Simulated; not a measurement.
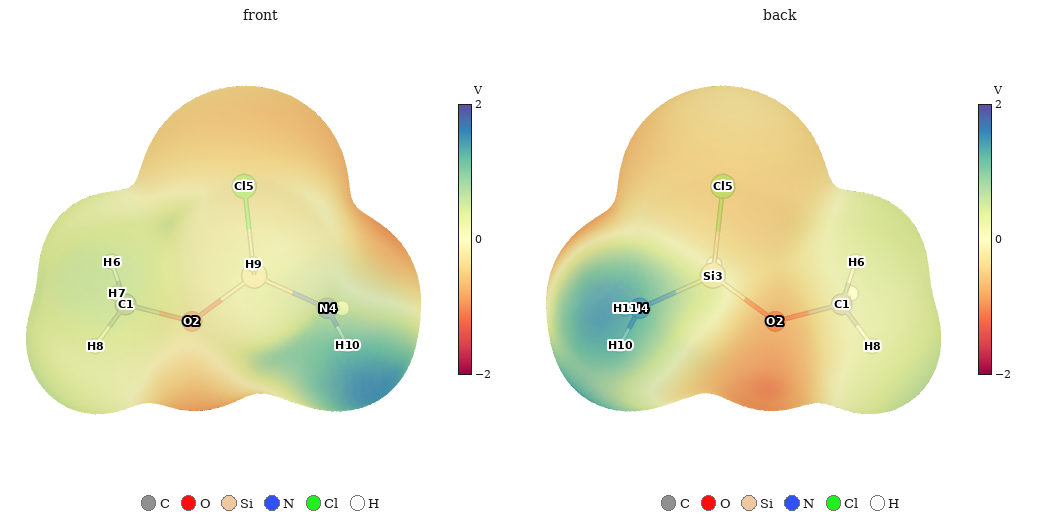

Figure 1: CH6ClNOSi. The electrostatic potential painted on the density surface at 0.001 e/bohr³, seen from the front and from behind; the colour scale runs from red (negative) to blue (positive).

Geometry: PBE0-D4/def2-TZVP.

Theory: RKS PBE0-D4/def2-TZVPP.

```yaml
atoms:
  - { symbol: C, position_ang: [-1.2014, 1.4722, -0.1664] }
  - { symbol: O, position_ang: [-0.4957, 0.3232, -0.5812] }
  - { symbol: Si, position_ang: [0.4607, -0.5666, 0.3958] }
  - { symbol: N, position_ang: [1.2120, -1.8470, -0.4112] }
  - { symbol: Cl, position_ang: [1.9336, 0.6716, 1.1297] }
  - { symbol: H, position_ang: [-0.5138, 2.2828, 0.0936] }
  - { symbol: H, position_ang: [-1.8393, 1.2619, 0.6997] }
  - { symbol: H, position_ang: [-1.8345, 1.7979, -0.9928] }
  - { symbol: H, position_ang: [-0.3309, -1.0804, 1.5346] }
  - { symbol: H, position_ang: [0.7000, -2.6851, -0.6325] }
  - { symbol: H, position_ang: [1.9746, -1.6876, -1.0487] }
```

Where is the surface potential most negative and most positive?

The most negative region (about −1.0 V) lies over O2, the most positive (about +1.6 V) over H10. O2 is a likely acceptor of a hydrogen bond.

Timing: a run of the PBE0-D4/def2-TZVPP single point behind this (11 atoms in its input) took 3.2 s of wall time on 4 threads of Arm Neoverse V1. The command was `dft run in.yaml --threads 4 --pin off --events-out ev --progress --plain --max-ram 10444MiB`. The host was shared, and the program was a development build.
